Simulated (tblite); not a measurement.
**Geometry relaxation, with input and output: SiH3ClO3**

SiH3ClO3, SMILES O[Si](O)(O)Cl, computed with GFN2-xTB, R-SCC (tblite 0.8.0).

The geometry comes from this level: GFN2-xTB.

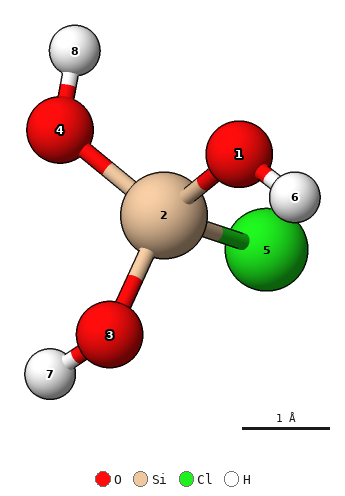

The structure as given in the input (ball-and-stick view, seen at a tilt; atoms are numbered from 1 in the order of the input). Bond lengths as drawn: Cl–Si 2.03 Å, H–O 0.95 Å and O–Si 1.61 Å.

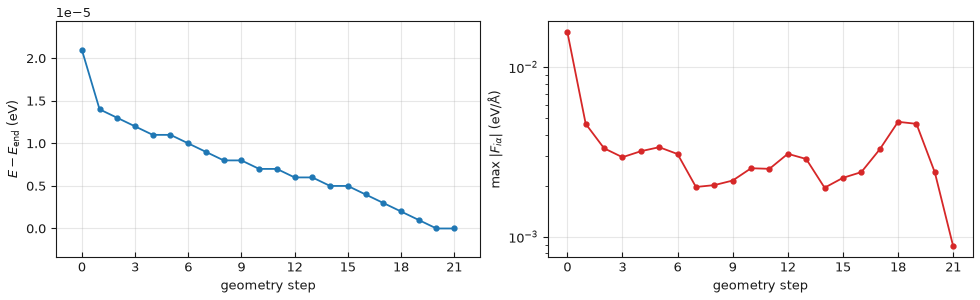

Progress of the relaxation, step by step (steps are counted from 0). The energy falls by next to nothing (0.0 eV) in 21 geometry steps. The largest force component goes from 0.016 to 0.00088 eV/Å. The atom that moves furthest after the best rigid fit is H7 (0.005 Å). Largest moves by element: H 0.005 Å, Cl 0.003 Å, O 0.002 Å, Si 0.001 Å. (Atoms are counted from 1 in the order of the input.)

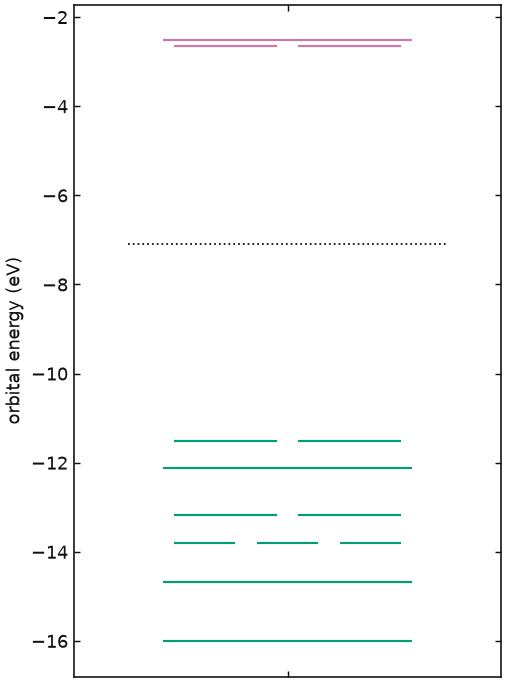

Orbital energies near the frontier; the dotted line parts filled from empty levels, and levels within 0.02 eV of each other stand side by side. Highest filled −11.51 eV, lowest empty −2.66 eV, 8.85 eV apart.

The input that produced these results follows, with the program's output.

### Input file (run.py)
```python
import json
import numpy as np
from tblite.interface import Calculator
from tblite.interface import symbols_to_numbers
from scipy.optimize import minimize

symbols = list(map(str, np.loadtxt("input.xyz", skiprows=2, usecols=0, dtype=str, ndmin=1)))
numbers = np.array(symbols_to_numbers(symbols))
positions = np.loadtxt("input.xyz", skiprows=2, usecols=(1, 2, 3), ndmin=2) / 0.529177210903

xtb = Calculator("GFN2-xTB", numbers, positions, charge=0, uhf=0)
xtb.set("verbosity", 0)
xtb.set("accuracy", 0.01)
last, frames, energies, grads = [None], [], [], []

def fun(x):
    xtb.update(x.reshape(-1, 3))
    last[0] = xtb.singlepoint(last[0])
    return float(last[0].get('energy')), last[0].get('gradient').ravel()

def show(x):
    e, g = fun(x)
    frames.append(x.reshape(-1, 3).tolist())
    energies.append(e)
    grads.append(g.reshape(-1, 3).tolist())
    print(f"{len(energies) - 1:4d} {e:16.9f} {np.abs(g).max():12.3e} {np.linalg.norm(g):12.3e}")

print("step      energy/Eh       max grad     grad norm")
show(positions.ravel())
opt = minimize(fun, positions.ravel(), jac=True, method="BFGS", callback=show, options={"gtol": 3e-05, "maxiter": 500})
print("converged:", opt.success, "-", opt.message)
fun(opt.x)
result = last[0]
final = opt.x.reshape(-1, 3)
print("final geometry (angstrom)")
for s, p in zip(symbols, final * 0.529177210903):
    print(f"{s:<2} {p[0]:12.6f} {p[1]:12.6f} {p[2]:12.6f}")
print(f"Total energy: {result.get('energy') * 2625.4996:.8f} kJ/mol")
eps = np.atleast_2d(result.get("orbital-energies")) * 27.211386
occ = np.atleast_2d(result.get("orbital-occupations"))
filled = occ.sum(axis=0) if eps.shape[0] == 1 else occ[0]
homo = np.nonzero(filled > 0.5)[0].max()
print("  MO   occupation   energy/eV")
for i in range(max(0, homo - 4), min(eps.shape[1], homo + 5)):
    print(f"{i + 1:4d} {filled[i]:10.4f} {eps[0, i]:12.4f}")
mu = result.get("dipole") * 2.541746
print(f"|mu|: {np.linalg.norm(mu):.4f} D, components " + " ".join(f"{c:.4f}" for c in mu))
q = result.get("charges")
print("Charges:", " ".join(f"{s}{i + 1}={c:+.4f}" for i, (s, c) in enumerate(zip(symbols, q))))
out = {k: np.asarray(result.get(k)).tolist() for k in ("energy", "gradient", "charges", "dipole", "orbital-energies", "orbital-occupations")}
out.update(symbols=symbols, positions=(positions * 0.529177210903).tolist(), final=final.tolist(), frames=frames, step_energies=energies, grads=grads, success=bool(opt.success))
json.dump(out, open("results.json", "w"))
```

### File input.xyz
```
8

O     -0.889900     0.268330     1.273190
Si    -0.074520     0.032520    -0.100590
O      1.255400     0.948390    -0.091790
O      0.354660    -1.520800    -0.202620
Cl    -1.239140     0.529070    -1.683620
H     -1.074020     1.149830     1.584430
H      1.948390     0.806270    -0.730570
H     -0.280870    -2.213610    -0.048430
```

Command:
```bash
python run.py
```

### What the program printed
```
step      energy/Eh       max grad     grad norm
   0    -20.192733875    3.142e-04    7.166e-04
   1    -20.192734139    9.023e-05    1.749e-04
   2    -20.192734167    6.483e-05    1.311e-04
   3    -20.192734205    5.738e-05    1.128e-04
   4    -20.192734231    6.220e-05    1.380e-04
   5    -20.192734266    6.579e-05    1.512e-04
   6    -20.192734302    5.983e-05    1.283e-04
   7    -20.192734326    3.826e-05    9.762e-05
   8    -20.192734342    3.936e-05    9.347e-05
   9    -20.192734358    4.181e-05    1.033e-04
  10    -20.192734379    4.943e-05    1.093e-04
  11    -20.192734399    4.900e-05    1.028e-04
  12    -20.192734417    6.003e-05    9.696e-05
  13    -20.192734435    5.610e-05    1.016e-04
  14    -20.192734455    3.794e-05    1.099e-04
  15    -20.192734477    4.331e-05    1.127e-04
  16    -20.192734500    4.688e-05    1.154e-04
  17    -20.192734526    6.381e-05    1.302e-04
  18    -20.192734562    9.286e-05    1.529e-04
  19    -20.192734606    9.019e-05    1.525e-04
  20    -20.192734639    4.667e-05    1.020e-04
  21    -20.192734651    1.714e-05    5.121e-05
converged: True - Optimization terminated successfully.
final geometry (angstrom)
O     -0.890413     0.267431     1.272149
Si    -0.073680     0.031841    -0.100817
O      1.256185     0.947749    -0.090065
O      0.354086    -1.522003    -0.201983
Cl    -1.236844     0.528093    -1.685027
H     -1.072165     1.149062     1.585446
H      1.946763     0.810809    -0.732575
H     -0.283932    -2.212982    -0.047128
Total energy: -53016.01674827 kJ/mol
  MO   occupation   energy/eV
  12     2.0000     -13.1702
  13     2.0000     -13.1692
  14     2.0000     -12.1249
  15     2.0000     -11.5093
  16     2.0000     -11.5093
  17     0.0000      -2.6580
  18     0.0000      -2.6549
  19     0.0000      -2.5217
  20     0.0000      -0.2634
|mu|: 1.3773 D, components 0.7901 -0.3373 1.0765
Charges: O1=-0.4533 Si2=+0.6670 O3=-0.4532 O4=-0.4533 Cl5=-0.2821 H6=+0.3250 H7=+0.3250 H8=+0.3250
```

### Trajectory as extended XYZ (Å, eV, eV/Å), 22 frames, from step=0 to step=21
```
8
Properties=species:S:1:pos:R:3:forces:R:3 step=0 energy=-549.47228
O    -0.8899    0.2683    1.2732    0.0026  -0.0162  -0.0067
Si   -0.0745    0.0325   -0.1006   -0.0004   0.0002  -0.0018
O     1.2554    0.9484   -0.0918    0.0012   0.0009   0.0026
O     0.3547   -1.5208   -0.2026    0.0157   0.0111  -0.0030
Cl   -1.2391    0.5291   -1.6836    0.0002  -0.0006   0.0008
H    -1.0740    1.1498    1.5844   -0.0024   0.0153   0.0056
H     1.9484    0.8063   -0.7306   -0.0016   0.0005  -0.0012
H    -0.2809   -2.2136   -0.0484   -0.0153  -0.0113   0.0039
8
Properties=species:S:1:pos:R:3:forces:R:3 step=1 energy=-549.47229
O    -0.8899    0.2682    1.2731   -0.0020  -0.0002   0.0010
Si   -0.0745    0.0325   -0.1006    0.0013   0.0017  -0.0033
O     1.2554    0.9484   -0.0918    0.0011   0.0010   0.0022
O     0.3548   -1.5207   -0.2026    0.0036  -0.0046  -0.0003
Cl   -1.2391    0.5291   -1.6836   -0.0001  -0.0004   0.0003
H    -1.0740    1.1500    1.5845    0.0007   0.0000   0.0002
H     1.9484    0.8063   -0.7306   -0.0018   0.0006  -0.0010
H    -0.2810   -2.2137   -0.0484   -0.0029   0.0019   0.0008
8
Properties=species:S:1:pos:R:3:forces:R:3 step=2 energy=-549.47229
O    -0.8899    0.2681    1.2731   -0.0014   0.0002  -0.0001
Si   -0.0745    0.0325   -0.1007    0.0011  -0.0001  -0.0017
O     1.2554    0.9484   -0.0917    0.0012   0.0010   0.0020
O     0.3549   -1.5207   -0.2027    0.0022  -0.0033  -0.0001
Cl   -1.2391    0.5291   -1.6836   -0.0002  -0.0003   0.0001
H    -1.0740    1.1500    1.5845    0.0008  -0.0007   0.0000
H     1.9484    0.8063   -0.7306   -0.0017   0.0007  -0.0009
H    -0.2811   -2.2137   -0.0484   -0.0021   0.0025   0.0006
8
Properties=species:S:1:pos:R:3:forces:R:3 step=3 energy=-549.47229
O    -0.8899    0.2681    1.2731   -0.0001   0.0003  -0.0022
Si   -0.0745    0.0326   -0.1007    0.0011  -0.0025   0.0012
O     1.2555    0.9484   -0.0917    0.0005   0.0004   0.0016
O     0.3550   -1.5208   -0.2027    0.0002  -0.0004   0.0003
Cl   -1.2391    0.5291   -1.6836   -0.0001  -0.0003  -0.0002
H    -1.0740    1.1500    1.5845    0.0010  -0.0013  -0.0003
H     1.9483    0.8063   -0.7306   -0.0013   0.0009  -0.0009
H    -0.2812   -2.2136   -0.0483   -0.0013   0.0029   0.0004
8
Properties=species:S:1:pos:R:3:forces:R:3 step=4 energy=-549.47229
O    -0.8900    0.2681    1.2731    0.0006   0.0001  -0.0032
Si   -0.0744    0.0325   -0.1008    0.0013  -0.0032   0.0027
O     1.2555    0.9485   -0.0916   -0.0001  -0.0004   0.0010
O     0.3551   -1.5209   -0.2027   -0.0011   0.0015   0.0005
Cl   -1.2391    0.5290   -1.6836    0.0001  -0.0004  -0.0002
H    -1.0740    1.1500    1.5845    0.0011  -0.0016  -0.0005
H     1.9482    0.8063   -0.7307   -0.0012   0.0011  -0.0007
H    -0.2813   -2.2136   -0.0483   -0.0007   0.0028   0.0003
8
Properties=species:S:1:pos:R:3:forces:R:3 step=5 energy=-549.47229
O    -0.8900    0.2681    1.2730    0.0009  -0.0003  -0.0034
Si   -0.0743    0.0325   -0.1008    0.0012  -0.0026   0.0032
O     1.2555    0.9485   -0.0915   -0.0006  -0.0014   0.0001
O     0.3552   -1.5210   -0.2027   -0.0021   0.0030   0.0007
Cl   -1.2391    0.5290   -1.6836    0.0007  -0.0007   0.0001
H    -1.0739    1.1500    1.5845    0.0012  -0.0016  -0.0006
H     1.9481    0.8064   -0.7307   -0.0009   0.0015  -0.0003
H    -0.2814   -2.2134   -0.0483   -0.0003   0.0021   0.0003
8
Properties=species:S:1:pos:R:3:forces:R:3 step=6 energy=-549.47229
O    -0.8901    0.2681    1.2729    0.0006  -0.0009  -0.0022
Si   -0.0742    0.0324   -0.1008    0.0007  -0.0006   0.0022
O     1.2556    0.9485   -0.0913   -0.0006  -0.0020  -0.0005
O     0.3553   -1.5211   -0.2027   -0.0024   0.0031   0.0008
Cl   -1.2391    0.5290   -1.6836    0.0014  -0.0010   0.0004
H    -1.0738    1.1499    1.5845    0.0012  -0.0013  -0.0007
H     1.9480    0.8065   -0.7308   -0.0005   0.0019  -0.0002
H    -0.2816   -2.2132   -0.0482   -0.0002   0.0009   0.0002
8
Properties=species:S:1:pos:R:3:forces:R:3 step=7 energy=-549.47229
O    -0.8901    0.2680    1.2728   -0.0002  -0.0013  -0.0003
Si   -0.0741    0.0323   -0.1007   -0.0002   0.0012   0.0003
O     1.2556    0.9485   -0.0912   -0.0002  -0.0017  -0.0006
O     0.3553   -1.5211   -0.2026   -0.0019   0.0018   0.0007
Cl   -1.2391    0.5289   -1.6836    0.0018  -0.0011   0.0006
H    -1.0738    1.1499    1.5845    0.0011  -0.0008  -0.0006
H     1.9479    0.8066   -0.7309    0.0000   0.0020  -0.0003
H    -0.2817   -2.2131   -0.0482   -0.0004  -0.0001   0.0002
8
Properties=species:S:1:pos:R:3:forces:R:3 step=8 energy=-549.47229
O    -0.8901    0.2680    1.2727   -0.0008  -0.0014   0.0011
Si   -0.0741    0.0323   -0.1007   -0.0009   0.0020  -0.0011
O     1.2556    0.9485   -0.0912    0.0005  -0.0009  -0.0002
O     0.3553   -1.5211   -0.2026   -0.0011   0.0003   0.0005
Cl   -1.2391    0.5289   -1.6836    0.0017  -0.0010   0.0003
H    -1.0737    1.1498    1.5845    0.0009  -0.0003  -0.0003
H     1.9478    0.8066   -0.7309    0.0004   0.0019  -0.0007
H    -0.2818   -2.2130   -0.0482   -0.0006  -0.0007   0.0003
8
Properties=species:S:1:pos:R:3:forces:R:3 step=9 energy=-549.47229
O    -0.8901    0.2679    1.2726   -0.0013  -0.0011   0.0022
Si   -0.0741    0.0323   -0.1007   -0.0013   0.0020  -0.0018
O     1.2556    0.9484   -0.0912    0.0011   0.0001   0.0003
O     0.3553   -1.5211   -0.2026   -0.0005  -0.0010   0.0004
Cl   -1.2390    0.5288   -1.6835    0.0013  -0.0007  -0.0003
H    -1.0736    1.1498    1.5844    0.0007   0.0001   0.0000
H     1.9478    0.8067   -0.7309    0.0008   0.0018  -0.0010
H    -0.2818   -2.2129   -0.0481   -0.0008  -0.0010   0.0003
8
Properties=species:S:1:pos:R:3:forces:R:3 step=10 energy=-549.47230
O    -0.8902    0.2679    1.2726   -0.0013  -0.0007   0.0025
Si   -0.0741    0.0323   -0.1007   -0.0013   0.0011  -0.0016
O     1.2557    0.9484   -0.0911    0.0015   0.0010   0.0007
O     0.3552   -1.5210   -0.2026    0.0000  -0.0020   0.0002
Cl   -1.2389    0.5287   -1.6835    0.0005  -0.0002  -0.0014
H    -1.0735    1.1497    1.5844    0.0004   0.0004   0.0005
H     1.9478    0.8069   -0.7310    0.0010   0.0016  -0.0013
H    -0.2819   -2.2128   -0.0481   -0.0008  -0.0012   0.0003
8
Properties=species:S:1:pos:R:3:forces:R:3 step=11 energy=-549.47230
O    -0.8902    0.2677    1.2726   -0.0008   0.0000   0.0020
Si   -0.0741    0.0323   -0.1007   -0.0006  -0.0003  -0.0004
O     1.2557    0.9483   -0.0911    0.0013   0.0014   0.0008
O     0.3552   -1.5210   -0.2025    0.0000  -0.0022   0.0000
Cl   -1.2388    0.5286   -1.6835   -0.0003   0.0004  -0.0025
H    -1.0734    1.1496    1.5844    0.0001   0.0005   0.0010
H     1.9477    0.8071   -0.7311    0.0009   0.0014  -0.0012
H    -0.2821   -2.2128   -0.0480   -0.0006  -0.0012   0.0003
8
Properties=species:S:1:pos:R:3:forces:R:3 step=12 energy=-549.47230
O    -0.8903    0.2676    1.2726    0.0001   0.0006   0.0008
Si   -0.0740    0.0324   -0.1007    0.0004  -0.0014   0.0011
O     1.2558    0.9483   -0.0910    0.0007   0.0009   0.0004
O     0.3551   -1.5211   -0.2024   -0.0004  -0.0015  -0.0001
Cl   -1.2387    0.5286   -1.6836   -0.0006   0.0008  -0.0031
H    -1.0733    1.1496    1.5844   -0.0001   0.0004   0.0013
H     1.9477    0.8073   -0.7312    0.0004   0.0014  -0.0008
H    -0.2822   -2.2127   -0.0480   -0.0003  -0.0012   0.0003
8
Properties=species:S:1:pos:R:3:forces:R:3 step=13 energy=-549.47230
O    -0.8904    0.2676    1.2726    0.0009   0.0010  -0.0005
Si   -0.0740    0.0324   -0.1007    0.0012  -0.0019   0.0020
O     1.2559    0.9483   -0.0909   -0.0003   0.0001   0.0000
O     0.3551   -1.5211   -0.2024   -0.0008  -0.0006  -0.0001
Cl   -1.2386    0.5285   -1.6837   -0.0005   0.0009  -0.0029
H    -1.0732    1.1495    1.5844   -0.0002   0.0002   0.0015
H     1.9477    0.8075   -0.7313   -0.0003   0.0014  -0.0002
H    -0.2824   -2.2127   -0.0479   -0.0001  -0.0011   0.0003
8
Properties=species:S:1:pos:R:3:forces:R:3 step=14 energy=-549.47230
O    -0.8905    0.2675    1.2726    0.0017   0.0014  -0.0017
Si   -0.0740    0.0323   -0.1007    0.0016  -0.0018   0.0019
O     1.2560    0.9483   -0.0908   -0.0012  -0.0009  -0.0005
O     0.3550   -1.5212   -0.2024   -0.0011   0.0002  -0.0001
Cl   -1.2385    0.5285   -1.6838    0.0002   0.0008  -0.0019
H    -1.0731    1.1495    1.5844   -0.0003   0.0000   0.0015
H     1.9476    0.8078   -0.7315   -0.0010   0.0013   0.0004
H    -0.2825   -2.2126   -0.0479    0.0001  -0.0011   0.0002
8
Properties=species:S:1:pos:R:3:forces:R:3 step=15 energy=-549.47230
O    -0.8905    0.2674    1.2726    0.0021   0.0017  -0.0022
Si   -0.0739    0.0323   -0.1007    0.0013  -0.0011   0.0007
O     1.2561    0.9482   -0.0907   -0.0019  -0.0016  -0.0007
O     0.3549   -1.5212   -0.2023   -0.0010   0.0004  -0.0001
Cl   -1.2384    0.5284   -1.6840    0.0013   0.0004  -0.0003
H    -1.0730    1.1494    1.5845   -0.0004   0.0000   0.0015
H     1.9476    0.8081   -0.7316   -0.0016   0.0012   0.0008
H    -0.2827   -2.2126   -0.0478    0.0002  -0.0010   0.0002
8
Properties=species:S:1:pos:R:3:forces:R:3 step=16 energy=-549.47230
O    -0.8905    0.2674    1.2726    0.0020   0.0017  -0.0020
Si   -0.0739    0.0323   -0.1006    0.0002  -0.0003  -0.0013
O     1.2561    0.9482   -0.0906   -0.0020  -0.0016  -0.0004
O     0.3548   -1.5213   -0.2023   -0.0006   0.0000  -0.0001
Cl   -1.2383    0.5284   -1.6842    0.0024   0.0001   0.0013
H    -1.0729    1.1494    1.5846   -0.0004   0.0001   0.0015
H     1.9475    0.8084   -0.7317   -0.0018   0.0010   0.0008
H    -0.2828   -2.2127   -0.0477    0.0002  -0.0010   0.0002
8
Properties=species:S:1:pos:R:3:forces:R:3 step=17 energy=-549.47230
O    -0.8905    0.2674    1.2725    0.0015   0.0016  -0.0011
Si   -0.0738    0.0322   -0.1006   -0.0013   0.0004  -0.0033
O     1.2561    0.9481   -0.0906   -0.0016  -0.0009   0.0001
O     0.3547   -1.5214   -0.2022    0.0000  -0.0008  -0.0001
Cl   -1.2381    0.5283   -1.6843    0.0032  -0.0002   0.0026
H    -1.0728    1.1493    1.5847   -0.0004   0.0003   0.0013
H     1.9474    0.8088   -0.7319   -0.0016   0.0006   0.0004
H    -0.2830   -2.2127   -0.0476    0.0001  -0.0009   0.0002
8
Properties=species:S:1:pos:R:3:forces:R:3 step=18 energy=-549.47230
O    -0.8905    0.2674    1.2724    0.0007   0.0012   0.0002
Si   -0.0737    0.0321   -0.1006   -0.0027   0.0007  -0.0048
O     1.2561    0.9480   -0.0905   -0.0007   0.0001   0.0009
O     0.3545   -1.5215   -0.2021    0.0007  -0.0018  -0.0002
Cl   -1.2378    0.5283   -1.6846    0.0034  -0.0003   0.0031
H    -1.0726    1.1492    1.5849   -0.0002   0.0005   0.0008
H     1.9473    0.8094   -0.7320   -0.0011   0.0002  -0.0003
H    -0.2833   -2.2128   -0.0475    0.0001  -0.0007   0.0002
8
Properties=species:S:1:pos:R:3:forces:R:3 step=19 energy=-549.47230
O    -0.8904    0.2674    1.2723   -0.0003   0.0006   0.0014
Si   -0.0737    0.0320   -0.1007   -0.0034   0.0006  -0.0046
O     1.2562    0.9479   -0.0903    0.0002   0.0011   0.0015
O     0.3543   -1.5217   -0.2021    0.0011  -0.0022  -0.0003
Cl   -1.2374    0.5282   -1.6848    0.0027  -0.0001   0.0026
H    -1.0724    1.1491    1.5852    0.0001   0.0008   0.0002
H     1.9470    0.8101   -0.7323   -0.0006  -0.0003  -0.0009
H    -0.2836   -2.2129   -0.0473    0.0002  -0.0005   0.0001
8
Properties=species:S:1:pos:R:3:forces:R:3 step=20 energy=-549.47230
O    -0.8904    0.2674    1.2722   -0.0008   0.0000   0.0016
Si   -0.0737    0.0319   -0.1008   -0.0024   0.0001  -0.0024
O     1.2562    0.9478   -0.0901    0.0006   0.0012   0.0014
O     0.3541   -1.5219   -0.2020    0.0008  -0.0015  -0.0003
Cl   -1.2370    0.5281   -1.6850    0.0014   0.0003   0.0011
H    -1.0722    1.1491    1.5854    0.0005   0.0007  -0.0005
H     1.9468    0.8106   -0.7325   -0.0005  -0.0005  -0.0010
H    -0.2838   -2.2130   -0.0472    0.0004  -0.0003   0.0001
8
Properties=species:S:1:pos:R:3:forces:R:3 step=21 energy=-549.47230
O    -0.8904    0.2674    1.2721   -0.0006  -0.0002   0.0009
Si   -0.0737    0.0318   -0.1008   -0.0009  -0.0003  -0.0001
O     1.2562    0.9477   -0.0901    0.0001   0.0005   0.0009
O     0.3541   -1.5220   -0.2020    0.0003  -0.0004  -0.0003
Cl   -1.2368    0.5281   -1.6850    0.0006   0.0006   0.0000
H    -1.0722    1.1491    1.5855    0.0006   0.0005  -0.0007
H     1.9468    0.8108   -0.7326   -0.0007  -0.0004  -0.0006
H    -0.2839   -2.2130   -0.0471    0.0006  -0.0003   0.0001
```

### Results in brief

| quantity | value |
| --- | --- |
| outcome | converged |
| total energy | −20.192735 hartree |
| basis functions | 33 |
| largest force | 0.001 eV/Å |
| HOMO | −11.51 eV |
| LUMO | −2.66 eV |
| dipole moment | 1.38 D |
| hardware | 1 thread of Intel Xeon @ 2.50GHz (Skylake/Cascade Lake), 189 GiB of memory available, shared host |
| wall time | 1.3 s |
| peak memory | 0.081 GiB |
